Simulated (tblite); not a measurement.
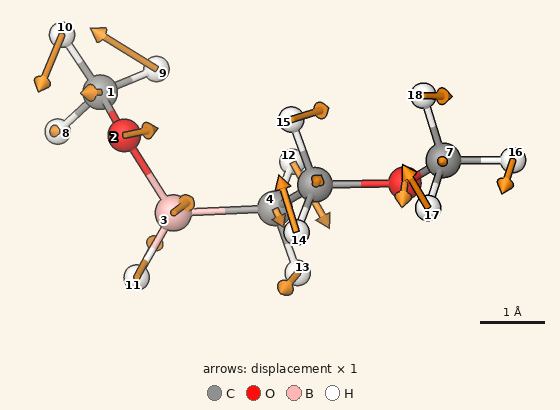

A relaxation of C4H11BO2. The starting structure is drawn; orange arrows show the displacements, at their true length. The two geometries are superimposed by the best rigid fit.

A ball-and-stick model, seen from a free direction.

All numbers below come from GFN2-xTB geometry optimisation, gas phase (tblite 0.8.0). 

### Which element moves most?

Hydrogen: up to 1.46 Å, against 0.74 Å for boron.

### Describe the change and its energy.

The atom that moves furthest after the best rigid fit is an H atom (1.46 Å). By element the largest moves are H 1.46 Å, B 0.74 Å, O 0.72 Å, C 0.46 Å. Near-neighbour distances that change, for instance: B–O 1.485 → 1.327 Å, C–H 1.119 → 1.093 Å, C–O 1.416 → 1.400 Å, C–O 1.391 → 1.405 Å. Bond angles that change, for instance: C–O–B 108.9° → 125.0°, B–C–C 110.9° → 115.1°, H–C–H 109.2° → 105.3°. Groups turn about B–O by about 90°, C–O by about 60°, B–C by about 60°. After 167 geometry steps the energy has fallen by 27.1 kcal/mol. Cost: 0.74 s on 1 thread of Arm Neoverse V2, on a shared host.
